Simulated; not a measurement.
## Electronic structure of LiMn₃ in real space

```
CELL_PARAMETERS angstrom
3.51088 0.00000 0.00000
0.00000 3.51088 0.00000
0.00000 0.00000 3.51088
ATOMIC_POSITIONS crystal
Li 0.00000 0.00000 0.00000
Mn 0.00000 0.50000 0.50000
Mn 0.50000 0.00000 0.50000
Mn 0.50000 0.50000 0.00000
```

Space group Pm-3m; started from the Cu3Au (L1_2)_221 prototype, which need not be the ambient phase; the SCF solution may not be the lowest one; the program warned that another magnetic order may lie lower; spin-polarised.

All numbers below come from DFT PBE, scalar-relativistic, plane waves, PAW.

In a PAW calculation such maps are meaningful between the atoms, not at the nuclei.

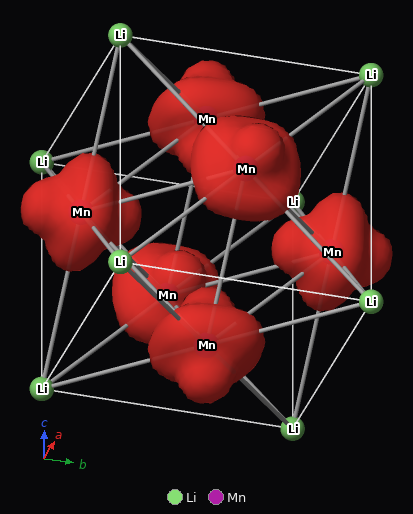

Figure 1. Isosurfaces of the magnetisation density (up minus down) at +0.15 (red) and −0.15 e/Å³ (blue), seen at an oblique angle. Sticks mark near contacts.

**Which atoms carry the moments, and with what signs?**

The spin density sits on Mn: +0.9 μB (×3) in one cell of 4 atoms: parallel moments (a ferromagnetic arrangement) in this solution. The cell of the calculation (4 atoms) carries 2.6 μB of net spin moment. Only one sign reaches the isovalue.

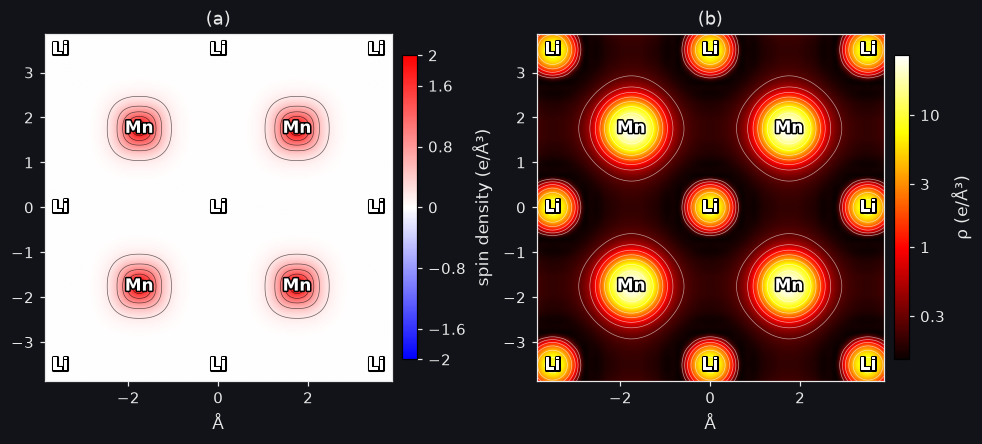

Figure 2. (a) magnetisation density (up minus down); (b) valence charge density (pseudo) on the (100) plane of the conventional cell.

**What does the map show?**

The plane passes through Li and Mn nuclei. Li–Mn (2.48 Å): the density is about 0.22 e/Å³ at the midpoint. Between the atoms the lowest density in this plane is 0.15 e/Å³.

The PBE cell relaxation behind this (4 atoms in its input) took 23 s of wall time on one thread of Intel Xeon 6975P-C (Granite Rapids), with a peak memory of 0.56 GiB. The command was `dft run input.yaml --threads 1 --pin off --max-ram 2560MiB --backend cpu --events-out ev --progress --plain --runs-dir out`. The host was shared, and the program was a development build.
